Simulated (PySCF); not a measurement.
C3H10F3NOSi2

```xyz
20

C    -1.2924   -1.4980    0.8578
N    -1.0946   -0.1991    0.2508
C    -2.2850    0.6236    0.3218
Si    0.1432    0.0209   -0.9036
O     1.4886   -0.6793   -0.3870
Si    2.9046   -0.9652    0.3817
C     0.4837    1.9294   -0.9797
F     0.5216    2.5408    0.2215
F     1.6705    2.1946   -1.5638
F    -0.4317    2.6130   -1.7054
H    -0.3639   -2.0590    0.8184
H    -2.0714   -2.0650    0.3385
H    -1.5906   -1.3726    1.9005
H    -3.1223    0.1554   -0.2056
H    -2.1003    1.5980   -0.1186
H    -2.5685    0.7607    1.3676
H    -0.0254   -0.4161   -2.2893
H     3.0589   -2.4126    0.2426
H     3.9240   -0.2008   -0.3269
H     2.7456   -0.5582    1.7756
```

Geometry: GFN2-xTB.

Computed with PySCF 2.14.0, PBE0/pcSseg-1, SCF density, gas phase, non-relativistic.

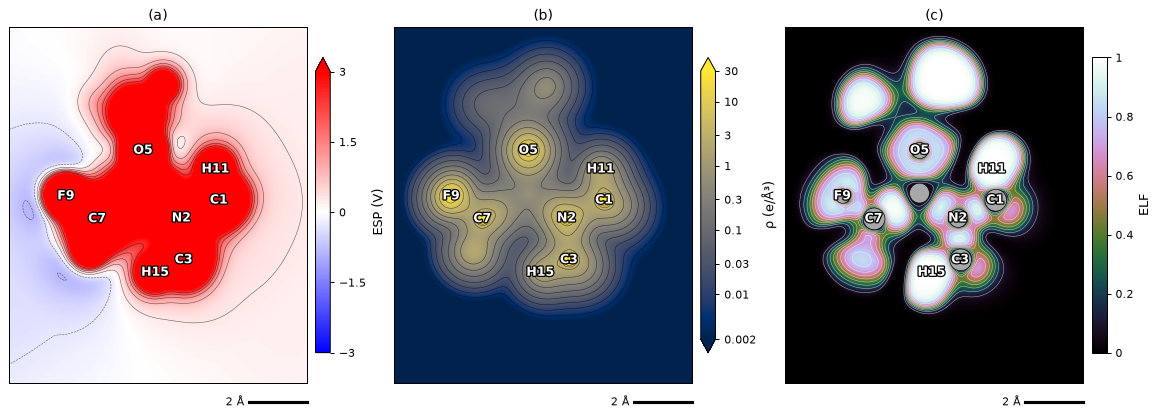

Figure 1. (a) electrostatic potential; (b) total electron density; (c) ELF on the plane of atoms N2, C3 and H15. Grey discs cover the atomic cores in the ELF map.

Question: Read the bonding off the picture.

Answer:
- Atoms in the plane: C, N, O, F and H.
- C–F (1.35 Å): the density is about 2.3 e/Å³ at the midpoint, with its minimum of 1.8 e/Å³ about 0.5 Å from C; the ELF peaks at about 0.85 between the atoms, as expected for a shared but strongly polarised pair.
- C–N (1.45 Å): the density is about 1.9 e/Å³ at the midpoint; the ELF peaks at about 0.90 between the atoms (a covalent bond).
- C–H (1.09 Å): ρ is about 2 e/Å³ halfway; the ELF climbs to about 1 towards the hydrogen, as it does in any bond to H; an ordinary covalent bond to hydrogen.
- The ELF also peaks beside F10, F9 and O5, away from the bonds: lone-pair regions.
- In this plane, outside the dense part of the molecule, the potential is most negative (−0.9 V) near F9.

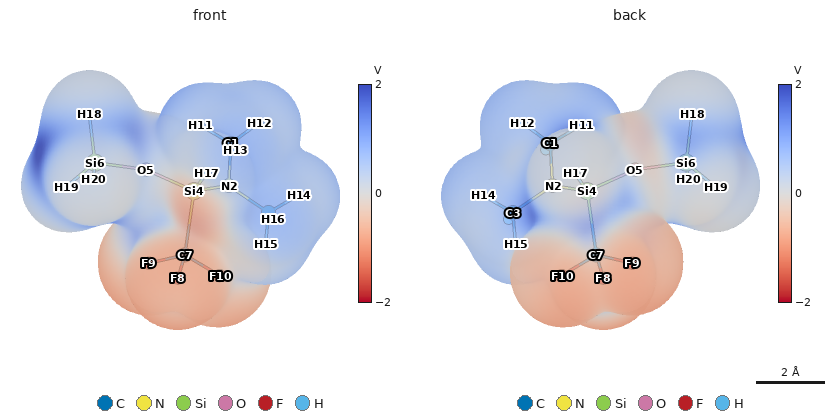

Figure 2. The electrostatic potential painted on the density surface at 0.002 e/bohr³, seen from the front and from behind; the colour scale runs from red (negative) to blue (positive).

Question: Which sites attract a positive test charge, and which a negative one?

Answer: A positive charge is drawn to the negative regions and a negative charge to the positive ones. The most negative region (about −0.8 V) lies over N2, F8, F9 and F10, the most positive (about +1.9 V) over Si6.

Question: How polar is the molecule by this calculation?

Answer: Its dipole moment is 3.03 D.

Cost: the PBE0/pcSseg-1 NMR shielding run behind this (20 atoms in its input) took 1.8 min on one thread of Arm Neoverse N1, with a peak memory of 1.1 GiB. The host was shared, so the time is rough.
